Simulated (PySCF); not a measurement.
# Geometry relaxation, with input and output: C$_{3}$H$_{8}$SSi

The run: geometry relaxation of C$_{3}$H$_{8}$SSi, SMILES S[SiH]1CCC1. Method and program: PBE0-D3(BJ)/def2-SVP geometry optimisation, gas phase (PySCF 2.14.0).

It belongs to a series of runs on one base structure; here: H on Si replaced by SH.

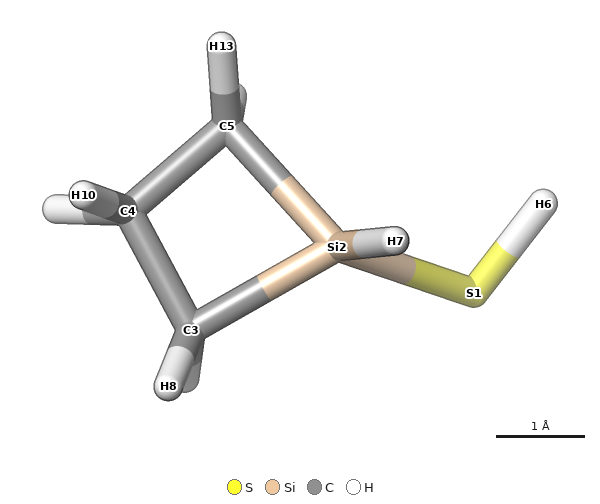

Figure 1. The starting structure (stick view, seen at a tilt; atoms are numbered from 1 in the order of the input). Bond lengths as drawn: C–C 1.51 to 1.53 Å, C–H 1.06 to 1.12 Å, C–Si 1.91 to 1.92 Å, H–S 1.33 Å, H–Si 1.47 Å and S–Si 2.18 Å.

Summary:

| quantity | value |
| --- | --- |
| outcome | converged |
| total energy | −806.138069 hartree |
| dipole moment | 1.16 D |
| point group | C1 |
| hardware | 1 CPU thread, shared host |
| wall time | 46 s |
| peak memory | 0.52 GiB |

Input:
```
{"job": {"xc": "PBE0", "basis": "def2-SVP", "d3": "d3bj", "grid": 1, "shake": 0.01, "kind": "geom"}, "charge": 0, "multiplicity": 1}
S      2.574390    -1.241100    -0.410460
Si     0.873150    -0.267460     0.551640
C     -0.846560    -1.022730     0.173530
C     -1.325390     0.365440    -0.244470
C     -0.034700     1.130720    -0.383050
H      3.432670    -0.282030    -0.085270
H      1.257520    -0.030290     1.948070
H     -1.358710    -1.466970     0.999090
H     -0.828240    -1.723420    -0.624410
H     -1.977220     0.790140     0.557930
H     -1.954220     0.340590    -1.149260
H      0.273270     1.251360    -1.406470
H     -0.080160     2.138890     0.062810
```

The first line tells a small driver script what to run in PySCF; the rest is the geometry in Å.

Command:
```bash
OMP_NUM_THREADS=1 python <driver script> task.json out
```

What the program printed:
```
step   0  E = -806.13072016  max force = 0.027369
step   1  E = -806.13692965  max force = 0.005461
step   2  E = -806.13727032  max force = 0.001667
step   3  E = -806.13737968  max force = 0.001179
step   4  E = -806.13747950  max force = 0.002119
step   5  E = -806.13768737  max force = 0.003487
step   6  E = -806.13788476  max force = 0.003444
step   7  E = -806.13801591  max force = 0.001879
step   8  E = -806.13806254  max force = 0.000297
step   9  E = -806.13806906  max force = 0.000242
optimisation converged
```

Trajectory as extended XYZ (Å, eV, eV/Å), 8 of the 10 frames kept, from step=0 to step=9:
```
13
Properties=species:S:1:pos:R:3:forces:R:3 step=0 energy=-21935.93421
S     2.5744   -1.2411   -0.4105   -0.8174  -0.3401  -0.0746
Si    0.8731   -0.2675    0.5516   -0.2422  -0.1789  -1.1317
C    -0.8466   -1.0227    0.1735    1.0284   0.5371   0.7203
C    -1.3254    0.3654   -0.2445   -1.4074  -0.1653   0.4246
C    -0.0347    1.1307   -0.3831    0.5738   1.0449   0.9293
H     3.4327   -0.2820   -0.0853    0.4440   0.4738   0.2117
H     1.2575   -0.0303    1.9481   -0.0108   0.1656   0.4995
H    -1.3587   -1.4670    0.9991   -0.6508  -0.5334   0.8404
H    -0.8282   -1.7234   -0.6244    0.0927  -0.9534  -1.1038
H    -1.9772    0.7901    0.5579    0.3437  -0.0932  -0.3506
H    -1.9542    0.3406   -1.1493    0.0354   0.0793  -0.0688
H     0.2733    1.2514   -1.4065    0.4120  -0.0143  -0.8448
H    -0.0802    2.1389    0.0628    0.1987  -0.0221  -0.0516
13
Properties=species:S:1:pos:R:3:forces:R:3 step=1 energy=-21936.10318
S     2.4971   -1.1723   -0.5729    0.1074   0.1764   0.0963
Si    0.9133   -0.1582    0.4701   -0.2477  -0.0015   0.0891
C    -0.7806   -0.9667    0.2239    0.0850  -0.2808  -0.0433
C    -1.3183    0.4351   -0.1695    0.0465   0.0950  -0.0885
C    -0.0123    1.2593   -0.3786    0.0394  -0.1387  -0.2570
H     3.4309   -0.2535   -0.2214   -0.0201  -0.1239  -0.0459
H     1.3065    0.1296    1.8857    0.0787  -0.0366  -0.0199
H    -1.2904   -1.4496    1.0742    0.0887   0.0404  -0.0893
H    -0.7742   -1.6866   -0.6184   -0.0335   0.1844   0.1229
H    -1.8946    0.8621    0.6613   -0.0995   0.0308   0.0642
H    -1.9790    0.4258   -1.0513   -0.0208   0.0085   0.0186
H     0.2698    1.3522   -1.4420   -0.0623  -0.0448   0.0725
H    -0.0158    2.2652    0.0564    0.0382   0.0907   0.0803
13
Properties=species:S:1:pos:R:3:forces:R:3 step=3 energy=-21936.11542
S     2.5188   -1.1437   -0.5451   -0.0034  -0.0165  -0.0138
Si    0.9026   -0.1488    0.4704    0.0253   0.0036  -0.0510
C    -0.7764   -0.9697    0.2114   -0.0115   0.0255   0.0442
C    -1.3287    0.4382   -0.1637    0.0016  -0.0026   0.0008
C    -0.0234    1.2542   -0.3993   -0.0232   0.0356   0.0606
H     3.4729   -0.2695   -0.1582    0.0095   0.0073   0.0335
H     1.3100    0.1320    1.8823   -0.0164   0.0162   0.0028
H    -1.2710   -1.4693    1.0554   -0.0177  -0.0228   0.0048
H    -0.7767   -1.6630   -0.6428    0.0152  -0.0087  -0.0425
H    -1.9021    0.8611    0.6764    0.0252  -0.0067   0.0001
H    -2.0043    0.4277   -1.0339   -0.0123   0.0014   0.0047
H     0.2413    1.3261   -1.4650    0.0072  -0.0234  -0.0154
H    -0.0108    2.2670    0.0298    0.0006  -0.0089  -0.0288
13
Properties=species:S:1:pos:R:3:forces:R:3 step=4 energy=-21936.11814
S     2.5353   -1.1276   -0.5294   -0.0231  -0.0279  -0.0298
Si    0.8996   -0.1396    0.4635    0.1000  -0.0303  -0.0729
C    -0.7715   -0.9723    0.2008   -0.0377   0.0915   0.0652
C    -1.3332    0.4375   -0.1594   -0.0147  -0.0467  -0.0137
C    -0.0323    1.2537   -0.4135   -0.0292   0.0428   0.1090
H     3.4918   -0.2816   -0.0908    0.0064   0.0196   0.0398
H     1.3041    0.1448    1.8751   -0.0398   0.0305   0.0120
H    -1.2595   -1.4849    1.0407   -0.0279  -0.0297   0.0008
H    -0.7711   -1.6516   -0.6636    0.0263  -0.0343  -0.0499
H    -1.8969    0.8559    0.6896    0.0421  -0.0049   0.0071
H    -2.0221    0.4265   -1.0193   -0.0103   0.0096   0.0044
H     0.2227    1.3109   -1.4820    0.0180  -0.0134  -0.0263
H    -0.0148    2.2706    0.0058   -0.0101  -0.0068  -0.0457
13
Properties=species:S:1:pos:R:3:forces:R:3 step=5 energy=-21936.12380
S     2.5774   -1.0856   -0.4941   -0.0378  -0.0232  -0.0500
Si    0.8967   -0.1177    0.4441    0.1793  -0.0797  -0.0722
C    -0.7574   -0.9781    0.1745   -0.0719   0.1701   0.0841
C    -1.3422    0.4328   -0.1498   -0.0347  -0.1069  -0.0418
C    -0.0539    1.2521   -0.4474   -0.0212   0.0355   0.1439
H     3.5227   -0.3129    0.0814   -0.0016   0.0252   0.0371
H     1.2826    0.1829    1.8570   -0.0671   0.0415   0.0205
H    -1.2319   -1.5230    1.0017   -0.0340  -0.0360  -0.0117
H    -0.7508   -1.6264   -0.7133    0.0383  -0.0550  -0.0428
H    -1.8753    0.8405    0.7238    0.0572   0.0004   0.0199
H    -2.0648    0.4237   -0.9820   -0.0084   0.0220   0.0068
H     0.1799    1.2743   -1.5218    0.0243   0.0039  -0.0333
H    -0.0305    2.2798   -0.0565   -0.0226   0.0023  -0.0605
13
Properties=species:S:1:pos:R:3:forces:R:3 step=6 energy=-21936.12917
S     2.6288   -1.0290   -0.4566   -0.0254  -0.0083  -0.0528
Si    0.8978   -0.0939    0.4209    0.1711  -0.0925  -0.0364
C    -0.7392   -0.9838    0.1439   -0.0817   0.1771   0.0780
C    -1.3491    0.4246   -0.1390   -0.0350  -0.1220  -0.0556
C    -0.0775    1.2484   -0.4854    0.0022   0.0145   0.1160
H     3.5351   -0.3524    0.2803   -0.0095   0.0204   0.0190
H     1.2487    0.2313    1.8374   -0.0684   0.0319   0.0186
H    -1.2007   -1.5668    0.9525   -0.0279  -0.0301  -0.0205
H    -0.7214   -1.5980   -0.7688    0.0379  -0.0488  -0.0219
H    -1.8385    0.8206    0.7649    0.0507   0.0058   0.0258
H    -2.1121    0.4214   -0.9346   -0.0067   0.0254   0.0091
H     0.1340    1.2307   -1.5652    0.0167   0.0150  -0.0270
H    -0.0536    2.2892   -0.1328   -0.0241   0.0115  -0.0523
13
Properties=species:S:1:pos:R:3:forces:R:3 step=8 energy=-21936.13400
S     2.6671   -0.9821   -0.4463   -0.0049   0.0050   0.0032
Si    0.9044   -0.0880    0.4056   -0.0023  -0.0045   0.0152
C    -0.7316   -0.9855    0.1262   -0.0068   0.0088  -0.0027
C    -1.3492    0.4180   -0.1293    0.0066  -0.0051  -0.0119
C    -0.0864    1.2403   -0.5083    0.0085  -0.0088  -0.0038
H     3.5245   -0.3726    0.4004    0.0011   0.0007  -0.0098
H     1.2071    0.2597    1.8285    0.0000  -0.0057   0.0005
H    -1.1928   -1.5960    0.9150    0.0008  -0.0045  -0.0090
H    -0.6983   -1.5815   -0.8007    0.0034   0.0024   0.0058
H    -1.7905    0.8100    0.8012    0.0030   0.0016   0.0070
H    -2.1454    0.4313   -0.8917   -0.0084   0.0050   0.0083
H     0.1110    1.1966   -1.5916   -0.0003  -0.0023   0.0037
H    -0.0675    2.2923   -0.1915   -0.0007   0.0075  -0.0066
13
Properties=species:S:1:pos:R:3:forces:R:3 step=9 energy=-21936.13418
S     2.6644   -0.9844   -0.4502   -0.0015  -0.0017   0.0058
Si    0.9042   -0.0911    0.4067   -0.0125   0.0065   0.0108
C    -0.7341   -0.9847    0.1267    0.0036  -0.0102  -0.0045
C    -1.3485    0.4199   -0.1271    0.0063   0.0072  -0.0090
C    -0.0840    1.2391   -0.5073    0.0012   0.0001  -0.0024
H     3.5244   -0.3701    0.3903    0.0019   0.0005  -0.0085
H     1.2065    0.2549    1.8302    0.0043  -0.0062  -0.0016
H    -1.1966   -1.5960    0.9140    0.0006  -0.0017  -0.0039
H    -0.7007   -1.5805   -0.8004    0.0002   0.0080   0.0016
H    -1.7861    0.8126    0.8050    0.0017  -0.0005   0.0041
H    -2.1467    0.4365   -0.8873   -0.0070   0.0026   0.0065
H     0.1130    1.1945   -1.5907    0.0004  -0.0079   0.0040
H    -0.0636    2.2918   -0.1923    0.0009   0.0032  -0.0029
```

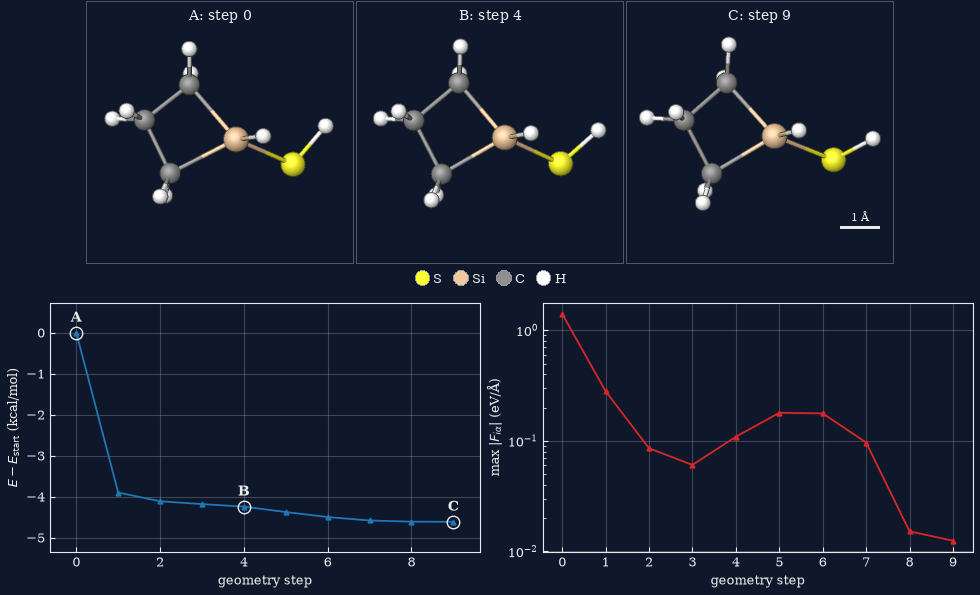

Figure 2. Frames of the relaxation (ball-and-stick view, seen at a tilt) above the curves, on which the letters mark them (steps are counted from 0).

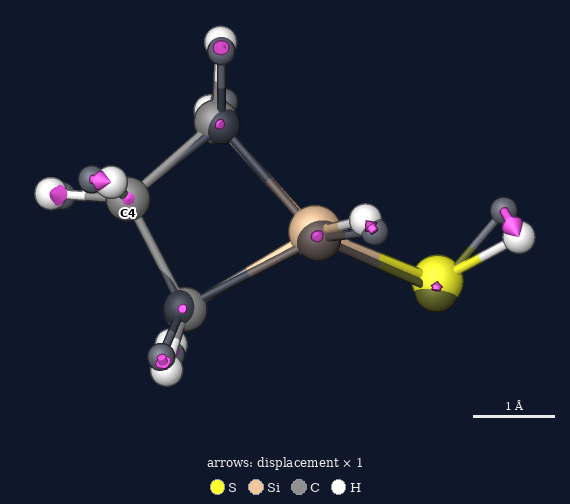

Figure 3. Start (faint) and end (solid) with the displacements as pink arrows, at true length (ball-and-stick view, seen at a tilt). The two geometries are laid on each other by the best rigid fit. The atom that moves furthest after the best rigid fit is H6 (0.56 Å). Largest moves by element: H 0.56 Å, Si 0.15 Å, C 0.13 Å, S 0.12 Å. Distances before and after: C4–C5 1.507 → 1.554 Å, C3–H9 1.062 → 1.103 Å, S1–Si2 2.184 → 2.152 Å, C3–H8 1.068 → 1.099 Å. Among the angles that change: Si2–C3–H8 116.2° → 121.5°, C5–Si2–H7 118.1° → 113.7°, C3–Si2–H7 119.1° → 115.2°. The energy falls by 4.61 kcal/mol in 9 geometry steps. Largest force component: 1.4 eV/Å at the start, 0.013 eV/Å at the end. (Atoms are counted from 1 in the order of the input.)

Hardware used: one thread of Arm Neoverse V2. The machine was shared with other jobs.
